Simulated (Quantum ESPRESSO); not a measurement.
# Bands of SnF₂ along high-symmetry lines

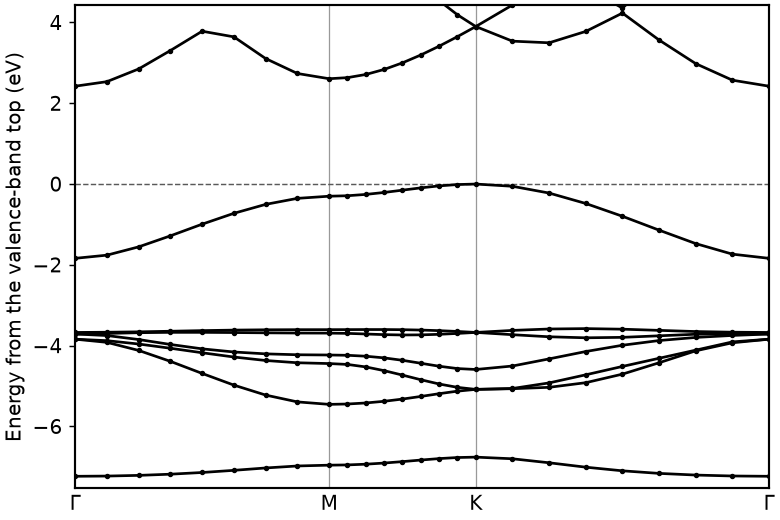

A single layer of SnF₂ with a hexagonal cell, 2.6 Å from its lowest to its highest nuclei, a = 3.489 Å in the plane. The bands below were computed with PBE in Quantum ESPRESSO (a plane-wave cutoff of 1143 eV). Dots are the computed points. Zero is the top of the valence band.

Along this path the valence-band top lies at K and the conduction-band bottom at Γ. That makes an indirect gap of 2.42 eV. Vertical transitions start at 2.91 eV, at M. The uppermost valence band stands alone and spans 1.8 eV. A gap of 1.7 eV parts them from the next set. PBE as a rule gives too small a gap, so the measured one is probably larger. Spin–orbit coupling is left out.

| point | highest filled (eV) | lowest empty (eV) | difference (eV) |
| --- | --- | --- | --- |
| Γ | −1.84 | 2.42 | 4.26 |
| M | −0.30 | 2.61 | 2.91 |
| K | 0.00 | 3.90 | 3.90 |

Measured cost of this study's runs, whether or not they are used above (Quantum ESPRESSO's pw.x, PBE, SnF2, 3 atoms, cutoff 84 Ry), all on 4 MPI ranks of Arm Neoverse V1, shared host:

| run | k-mesh | wall time |
| --- | --- | --- |
| SCF | 12×12×1 | 27 s |
| bands at fixed density | – | 8.2 s |

Each time is that of one step. Some steps read the files of earlier runs, which need not all be listed here.

[This study's Quantum ESPRESSO runs used version 7.5.]
